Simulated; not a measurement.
# Run report: C2H5BSe, molecular dynamics (part 1 of 3)

System: C2H5BSe.
Method: RKS PBE/def2-SVP.

It belongs to a series of runs on one base structure; here: dynamics from the highest image of the converged band. Figures and captions count atoms from 1; the log counts them from 0 in places.

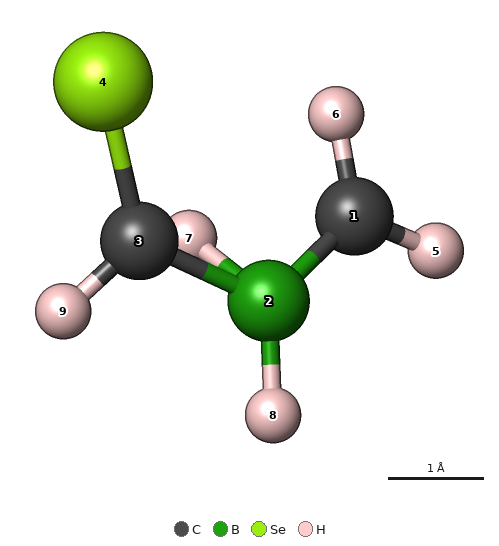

Fig. 1: The structure as given in the input (ball-and-stick view, seen at a tilt; atoms are numbered from 1 in the order of the input). Bond lengths as drawn: B–C 1.49 to 1.61 Å, B–H 1.21 to 1.33 Å, C–H 1.10 to 1.11 Å and C–Se 1.81 Å.

Key numbers

- outcome: finished
- mean temperature over the second half: 1389 K
- trajectory: 200 steps, 100 fs
- ensemble: nve
- temperature in the input: 300.0 K
- time step: 0.5 fs
- potential energy (last step): −68155.4010 eV
- mean-field energy (last step): −68155.4010 eV
- largest force (length of the vector) (last step): 3.397 eV/Å
- hardware: 2 threads of Arm Neoverse V2, 24 GiB of memory available, shared host
- wall time: 4.1 min (CPU time 8 min)
- peak memory: 0.13 GiB

Notes

So short a trajectory is not equilibrated.

Input
```yaml
crystal:
  periodic: [false, false, false]
  atoms:
    - { symbol: C, position_ang: [0.251806, 0.647782, -1.190148] }
    - { symbol: B, position_ang: [0.710094, -0.181604, -0.039986] }
    - { symbol: C, position_ang: [-0.303804, -0.344631, 1.201939] }
    - { symbol: Se, position_ang: [-1.570557, 0.777484, 1.835576] }
    - { symbol: H, position_ang: [0.771376, 0.674536, -2.163899] }
    - { symbol: H, position_ang: [-0.695191, 1.218791, -1.157664] }
    - { symbol: H, position_ang: [-0.553648, -0.578091, -0.193593] }
    - { symbol: H, position_ang: [1.627973, -0.976302, -0.078148] }
    - { symbol: H, position_ang: [-0.14955, -1.284264, 1.768823] }
basis:
  gaussian: { orbitals: def2-SVP }
hamiltonian:
  xc: pbe
md:
  timestep: 0.5
  n_steps: 200
  ensemble: nve
  temperature: 300.0
  initial_velocities: maxwell_boltzmann
  seed: 5442
```

Command:
```bash
dft run input.yaml --threads 2 --pin off --max-ram 3072MiB --backend cpu --events-out ev --progress --plain --runs-dir out
```

Log
```
Engine: dft, aarch64-unknown-linux-gnu
Functional definition: PBE
  parameter kappa = 0.804
  parameter beta = 0.06672455060314922
  exchange = pbe_x(kappa = kappa, mu = beta*pi^2/3)
  correlation = pbe_c(beta = beta)
1106 factors; their error is unknown
mean field evaluation 1: about -68134.2048 eV, gradient 7.9e1 eV
mean field evaluation 2: about -68003.7430 eV, gradient 1.8e2 eV
mean field evaluation 4: about -68148.8368 eV, gradient 4.3e1 eV
mean field evaluation 8: about -68154.4853 eV, gradient 3.9e-1 eV
mean field evaluation 16: about -68154.3626 eV, gradient 1.4e-3 eV
mean field -68154.36261977 eV, -2504.6266295904 hartree, gradient 1.9e-5 eV, S^2 0.000000; 1 other end points of the search recorded, 0 dependent functions left out
the calculation of the forces begins
reference -68154.36265224 eV, -2504.6266307836 hartree; 28, 28 occupied and 71, 71 virtual orbitals, 1106 factors
md step     0: t =     0.00 fs  T =   300.0 K  F+E_penalty+E_count = -68154.36261977 eV  E_kin = 0.271446 eV  conserved = -68154.09117377 eV  (44 SCF iters)
these checks for a lower state are left out or cut short: starts, cluster_reference, orbital_swaps, neighbouring_geometries, increment
1106 factors; their error is unknown
mean field evaluation 32: about -68154.3601 eV, gradient 1.9e-5 eV
mean field -68154.36011532 eV, -2504.6265375535 hartree, gradient 1.9e-5 eV, S^2 0.000000; 0 other end points of the search recorded, 0 dependent functions left out
the calculation of the forces begins
reference -68154.36014780 eV, -2504.6265387471 hartree; 28, 28 occupied and 71, 71 virtual orbitals, 1106 factors
md step     1: t =     0.50 fs  T =   297.3 K  F+E_penalty+E_count = -68154.36011532 eV  E_kin = 0.268962 eV  conserved = -68154.09115302 eV  (33 SCF iters)
[... from here on the SCF iterations and repeated set-up lines of each step are left out, up to the last step ...]
md step     2: t =     1.00 fs  T =   289.3 K  F+E_penalty+E_count = -68154.35282604 eV  E_kin = 0.261744 eV  conserved = -68154.09108159 eV  (33 SCF iters)
md step     3: t =     1.50 fs  T =   277.3 K  F+E_penalty+E_count = -68154.34189623 eV  E_kin = 0.250916 eV  conserved = -68154.09097992 eV  (33 SCF iters)
md step     4: t =     2.00 fs  T =   263.1 K  F+E_penalty+E_count = -68154.32894242 eV  E_kin = 0.238067 eV  conserved = -68154.09087493 eV  (33 SCF iters)
md step     5: t =     2.50 fs  T =   248.5 K  F+E_penalty+E_count = -68154.31563323 eV  E_kin = 0.224842 eV  conserved = -68154.09079102 eV  (32 SCF iters)
md step     6: t =     3.00 fs  T =   234.9 K  F+E_penalty+E_count = -68154.30330107 eV  E_kin = 0.212557 eV  conserved = -68154.09074423 eV  (33 SCF iters)
md step     7: t =     3.50 fs  T =   223.2 K  F+E_penalty+E_count = -68154.29268911 eV  E_kin = 0.201951 eV  conserved = -68154.09073833 eV  (33 SCF iters)
md step     8: t =     4.00 fs  T =   213.4 K  F+E_penalty+E_count = -68154.28388879 eV  E_kin = 0.193123 eV  conserved = -68154.09076529 eV  (34 SCF iters)
md step     9: t =     4.50 fs  T =   205.2 K  F+E_penalty+E_count = -68154.27646382 eV  E_kin = 0.185655 eV  conserved = -68154.09080905 eV  (34 SCF iters)
md step    10: t =     5.00 fs  T =   197.7 K  F+E_penalty+E_count = -68154.26971005 eV  E_kin = 0.178861 eV  conserved = -68154.09084893 eV  (33 SCF iters)
md step    11: t =     5.50 fs  T =   190.2 K  F+E_penalty+E_count = -68154.26298509 eV  E_kin = 0.172121 eV  conserved = -68154.09086445 eV  (33 SCF iters)
md step    12: t =     6.00 fs  T =   182.6 K  F+E_penalty+E_count = -68154.25603452 eV  E_kin = 0.165194 eV  conserved = -68154.09084003 eV  (33 SCF iters)
md step    13: t =     6.50 fs  T =   175.1 K  F+E_penalty+E_count = -68154.24924335 eV  E_kin = 0.158475 eV  conserved = -68154.09076809 eV  (33 SCF iters)
md step    14: t =     7.00 fs  T =   169.2 K  F+E_penalty+E_count = -68154.24374862 eV  E_kin = 0.153095 eV  conserved = -68154.09065348 eV  (33 SCF iters)
md step    15: t =     7.50 fs  T =   166.7 K  F+E_penalty+E_count = -68154.24135563 eV  E_kin = 0.150841 eV  conserved = -68154.09051439 eV  (33 SCF iters)
md step    16: t =     8.00 fs  T =   170.1 K  F+E_penalty+E_count = -68154.24424610 eV  E_kin = 0.153868 eV  conserved = -68154.09037820 eV  (33 SCF iters)
md step    17: t =     8.50 fs  T =   181.6 K  F+E_penalty+E_count = -68154.25454578 eV  E_kin = 0.164273 eV  conserved = -68154.09027274 eV  (33 SCF iters)
md step    18: t =     9.00 fs  T =   203.0 K  F+E_penalty+E_count = -68154.27389994 eV  E_kin = 0.183687 eV  conserved = -68154.09021343 eV  (33 SCF iters)
md step    19: t =     9.50 fs  T =   235.5 K  F+E_penalty+E_count = -68154.30324554 eV  E_kin = 0.213051 eV  conserved = -68154.09019455 eV  (32 SCF iters)
md step    20: t =    10.00 fs  T =   279.3 K  F+E_penalty+E_count = -68154.34290466 eV  E_kin = 0.252713 eV  conserved = -68154.09019170 eV  (32 SCF iters)
md step    21: t =    10.50 fs  T =   334.7 K  F+E_penalty+E_count = -68154.39297356 eV  E_kin = 0.302800 eV  conserved = -68154.09017343 eV  (32 SCF iters)
md step    22: t =    11.00 fs  T =   402.0 K  F+E_penalty+E_count = -68154.45382936 eV  E_kin = 0.363711 eV  conserved = -68154.09011886 eV  (32 SCF iters)
md step    23: t =    11.50 fs  T =   482.4 K  F+E_penalty+E_count = -68154.52649183 eV  E_kin = 0.436460 eV  conserved = -68154.09003190 eV  (31 SCF iters)
md step    24: t =    12.00 fs  T =   577.6 K  F+E_penalty+E_count = -68154.61260758 eV  E_kin = 0.522654 eV  conserved = -68154.08995316 eV  (31 SCF iters)
md step    25: t =    12.50 fs  T =   689.6 K  F+E_penalty+E_count = -68154.71390603 eV  E_kin = 0.623948 eV  conserved = -68154.08995832 eV  (31 SCF iters)
md step    26: t =    13.00 fs  T =   818.9 K  F+E_penalty+E_count = -68154.83112600 eV  E_kin = 0.740977 eV  conserved = -68154.09014930 eV  (43 SCF iters)
md step    27: t =    13.50 fs  T =   963.7 K  F+E_penalty+E_count = -68154.96256183 eV  E_kin = 0.871935 eV  conserved = -68154.09062722 eV  (32 SCF iters)
md step    28: t =    14.00 fs  T =  1117.6 K  F+E_penalty+E_count = -68155.10262769 eV  E_kin = 1.011187 eV  conserved = -68154.09144094 eV  (31 SCF iters)
md step    29: t =    14.50 fs  T =  1269.5 K  F+E_penalty+E_count = -68155.24118045 eV  E_kin = 1.148672 eV  conserved = -68154.09250865 eV  (31 SCF iters)
md step    30: t =    15.00 fs  T =  1404.9 K  F+E_penalty+E_count = -68155.36468312 eV  E_kin = 1.271138 eV  conserved = -68154.09354528 eV  (31 SCF iters)
md step    31: t =    15.50 fs  T =  1509.8 K  F+E_penalty+E_count = -68155.46014575 eV  E_kin = 1.366054 eV  conserved = -68154.09409192 eV  (31 SCF iters)
md step    32: t =    16.00 fs  T =  1577.6 K  F+E_penalty+E_count = -68155.52126670 eV  E_kin = 1.427484 eV  conserved = -68154.09378222 eV  (31 SCF iters)
md step    33: t =    16.50 fs  T =  1613.9 K  F+E_penalty+E_count = -68155.55306454 eV  E_kin = 1.460280 eV  conserved = -68154.09278439 eV  (31 SCF iters)
md step    34: t =    17.00 fs  T =  1632.7 K  F+E_penalty+E_count = -68155.56923959 eV  E_kin = 1.477287 eV  conserved = -68154.09195300 eV  (31 SCF iters)
md step    35: t =    17.50 fs  T =  1645.3 K  F+E_penalty+E_count = -68155.58087749 eV  E_kin = 1.488743 eV  conserved = -68154.09213411 eV  (30 SCF iters)
md step    36: t =    18.00 fs  T =  1649.6 K  F+E_penalty+E_count = -68155.58577954 eV  E_kin = 1.492584 eV  conserved = -68154.09319538 eV  (29 SCF iters)
md step    37: t =    18.50 fs  T =  1631.4 K  F+E_penalty+E_count = -68155.57029725 eV  E_kin = 1.476114 eV  conserved = -68154.09418341 eV  (30 SCF iters)
md step    38: t =    19.00 fs  T =  1577.6 K  F+E_penalty+E_count = -68155.52175367 eV  E_kin = 1.427410 eV  conserved = -68154.09434394 eV  (31 SCF iters)
md step    39: t =    19.50 fs  T =  1486.3 K  F+E_penalty+E_count = -68155.43850684 eV  E_kin = 1.344830 eV  conserved = -68154.09367669 eV  (30 SCF iters)
md step    40: t =    20.00 fs  T =  1367.8 K  F+E_penalty+E_count = -68155.33026992 eV  E_kin = 1.237637 eV  conserved = -68154.09263281 eV  (30 SCF iters)
md step    41: t =    20.50 fs  T =  1238.4 K  F+E_penalty+E_count = -68155.21215184 eV  E_kin = 1.120513 eV  conserved = -68154.09163893 eV  (30 SCF iters)
md step    42: t =    21.00 fs  T =  1113.8 K  F+E_penalty+E_count = -68155.09870349 eV  E_kin = 1.007799 eV  conserved = -68154.09090446 eV  (32 SCF iters)
md step    43: t =    21.50 fs  T =  1006.2 K  F+E_penalty+E_count = -68155.00087857 eV  E_kin = 0.910433 eV  conserved = -68154.09044598 eV  (31 SCF iters)
md step    44: t =    22.00 fs  T =   923.4 K  F+E_penalty+E_count = -68154.92571055 eV  E_kin = 0.835523 eV  conserved = -68154.09018730 eV  (31 SCF iters)
md step    45: t =    22.50 fs  T =   870.1 K  F+E_penalty+E_count = -68154.87736595 eV  E_kin = 0.787326 eV  conserved = -68154.09003951 eV  (32 SCF iters)
md step    46: t =    23.00 fs  T =   849.3 K  F+E_penalty+E_count = -68154.85841472 eV  E_kin = 0.768472 eV  conserved = -68154.08994254 eV  (31 SCF iters)
md step    47: t =    23.50 fs  T =   863.0 K  F+E_penalty+E_count = -68154.87069288 eV  E_kin = 0.780817 eV  conserved = -68154.08987630 eV  (30 SCF iters)
md step    48: t =    24.00 fs  T =   912.6 K  F+E_penalty+E_count = -68154.91557175 eV  E_kin = 0.825714 eV  conserved = -68154.08985764 eV  (30 SCF iters)
md step    49: t =    24.50 fs  T =   998.8 K  F+E_penalty+E_count = -68154.99367445 eV  E_kin = 0.903740 eV  conserved = -68154.08993452 eV  (30 SCF iters)
md step    50: t =    25.00 fs  T =  1120.6 K  F+E_penalty+E_count = -68155.10413069 eV  E_kin = 1.013946 eV  conserved = -68154.09018490 eV  (30 SCF iters)
md step    51: t =    25.50 fs  T =  1273.9 K  F+E_penalty+E_count = -68155.24340235 eV  E_kin = 1.152679 eV  conserved = -68154.09072368 eV  (31 SCF iters)
md step    52: t =    26.00 fs  T =  1449.9 K  F+E_penalty+E_count = -68155.40361916 eV  E_kin = 1.311908 eV  conserved = -68154.09171154 eV  (31 SCF iters)
md step    53: t =    26.50 fs  T =  1632.4 K  F+E_penalty+E_count = -68155.57037277 eV  E_kin = 1.477030 eV  conserved = -68154.09334255 eV  (31 SCF iters)
md step    54: t =    27.00 fs  T =  1795.4 K  F+E_penalty+E_count = -68155.72029933 eV  E_kin = 1.624546 eV  conserved = -68154.09575306 eV  (30 SCF iters)
md step    55: t =    27.50 fs  T =  1902.4 K  F+E_penalty+E_count = -68155.82006903 eV  E_kin = 1.721334 eV  conserved = -68154.09873469 eV  (42 SCF iters)
md step    56: t =    28.00 fs  T =  1912.0 K  F+E_penalty+E_count = -68155.83119130 eV  E_kin = 1.729994 eV  conserved = -68154.10119779 eV  (29 SCF iters)
md step    57: t =    28.50 fs  T =  1798.3 K  F+E_penalty+E_count = -68155.72798056 eV  E_kin = 1.627149 eV  conserved = -68154.10083136 eV  (30 SCF iters)
md step    58: t =    29.00 fs  T =  1586.3 K  F+E_penalty+E_count = -68155.53088039 eV  E_kin = 1.435297 eV  conserved = -68154.09558294 eV  (29 SCF iters)
md step    59: t =    29.50 fs  T =  1373.1 K  F+E_penalty+E_count = -68155.33012824 eV  E_kin = 1.242363 eV  conserved = -68154.08776491 eV  (31 SCF iters)
md step    60: t =    30.00 fs  T =  1282.2 K  F+E_penalty+E_count = -68155.24490395 eV  E_kin = 1.160138 eV  conserved = -68154.08476565 eV  (30 SCF iters)
md step    61: t =    30.50 fs  T =  1358.5 K  F+E_penalty+E_count = -68155.31917823 eV  E_kin = 1.229223 eV  conserved = -68154.08995530 eV  (31 SCF iters)
md step    62: t =    31.00 fs  T =  1524.2 K  F+E_penalty+E_count = -68155.47660840 eV  E_kin = 1.379135 eV  conserved = -68154.09747308 eV  (30 SCF iters)
md step    63: t =    31.50 fs  T =  1656.3 K  F+E_penalty+E_count = -68155.59971557 eV  E_kin = 1.498650 eV  conserved = -68154.10106592 eV  (32 SCF iters)
md step    64: t =    32.00 fs  T =  1681.2 K  F+E_penalty+E_count = -68155.62145998 eV  E_kin = 1.521167 eV  conserved = -68154.10029341 eV  (31 SCF iters)
md step    65: t =    32.50 fs  T =  1594.1 K  F+E_penalty+E_count = -68155.53996061 eV  E_kin = 1.442389 eV  conserved = -68154.09757153 eV  (31 SCF iters)
md step    66: t =    33.00 fs  T =  1428.5 K  F+E_penalty+E_count = -68155.38734492 eV  E_kin = 1.292570 eV  conserved = -68154.09477456 eV  (32 SCF iters)
md step    67: t =    33.50 fs  T =  1225.6 K  F+E_penalty+E_count = -68155.20152511 eV  E_kin = 1.108943 eV  conserved = -68154.09258214 eV  (32 SCF iters)
md step    68: t =    34.00 fs  T =  1020.2 K  F+E_penalty+E_count = -68155.01412687 eV  E_kin = 0.923113 eV  conserved = -68154.09101388 eV  (32 SCF iters)
md step    69: t =    34.50 fs  T =   838.6 K  F+E_penalty+E_count = -68154.84872526 eV  E_kin = 0.758826 eV  conserved = -68154.08989946 eV  (33 SCF iters)
md step    70: t =    35.00 fs  T =   700.1 K  F+E_penalty+E_count = -68154.72256892 eV  E_kin = 0.633472 eV  conserved = -68154.08909742 eV  (33 SCF iters)
md step    71: t =    35.50 fs  T =   618.6 K  F+E_penalty+E_count = -68154.64827520 eV  E_kin = 0.559718 eV  conserved = -68154.08855748 eV  (32 SCF iters)
md step    72: t =    36.00 fs  T =   603.5 K  F+E_penalty+E_count = -68154.63436537 eV  E_kin = 0.546053 eV  conserved = -68154.08831219 eV  (32 SCF iters)
md step    73: t =    36.50 fs  T =   658.9 K  F+E_penalty+E_count = -68154.68464721 eV  E_kin = 0.596198 eV  conserved = -68154.08844955 eV  (32 SCF iters)
md step    74: t =    37.00 fs  T =   782.2 K  F+E_penalty+E_count = -68154.79683361 eV  E_kin = 0.707745 eV  conserved = -68154.08908883 eV  (32 SCF iters)
md step    75: t =    37.50 fs  T =   962.0 K  F+E_penalty+E_count = -68154.96079180 eV  E_kin = 0.870423 eV  conserved = -68154.09036882 eV  (32 SCF iters)
md step    76: t =    38.00 fs  T =  1176.2 K  F+E_penalty+E_count = -68155.15669217 eV  E_kin = 1.064267 eV  conserved = -68154.09242564 eV  (31 SCF iters)
md step    77: t =    38.50 fs  T =  1390.6 K  F+E_penalty+E_count = -68155.35355525 eV  E_kin = 1.258274 eV  conserved = -68154.09528154 eV  (31 SCF iters)
md step    78: t =    39.00 fs  T =  1560.0 K  F+E_penalty+E_count = -68155.51007581 eV  E_kin = 1.411554 eV  conserved = -68154.09852182 eV  (29 SCF iters)
md step    79: t =    39.50 fs  T =  1637.7 K  F+E_penalty+E_count = -68155.58257188 eV  E_kin = 1.481824 eV  conserved = -68154.10074758 eV  (30 SCF iters)
md step    80: t =    40.00 fs  T =  1599.8 K  F+E_penalty+E_count = -68155.54705000 eV  E_kin = 1.447531 eV  conserved = -68154.09951907 eV  (30 SCF iters)
md step    81: t =    40.50 fs  T =  1480.4 K  F+E_penalty+E_count = -68155.43307273 eV  E_kin = 1.339535 eV  conserved = -68154.09353823 eV  (30 SCF iters)
md step    82: t =    41.00 fs  T =  1380.3 K  F+E_penalty+E_count = -68155.33562260 eV  E_kin = 1.248942 eV  conserved = -68154.08668060 eV  (30 SCF iters)
md step    83: t =    41.50 fs  T =  1402.1 K  F+E_penalty+E_count = -68155.35487251 eV  E_kin = 1.268692 eV  conserved = -68154.08618028 eV  (42 SCF iters)
md step    84: t =    42.00 fs  T =  1553.0 K  F+E_penalty+E_count = -68155.49789875 eV  E_kin = 1.405225 eV  conserved = -68154.09267392 eV  (30 SCF iters)
md step    85: t =    42.50 fs  T =  1736.5 K  F+E_penalty+E_count = -68155.67034254 eV  E_kin = 1.571192 eV  conserved = -68154.09915103 eV  (30 SCF iters)
```
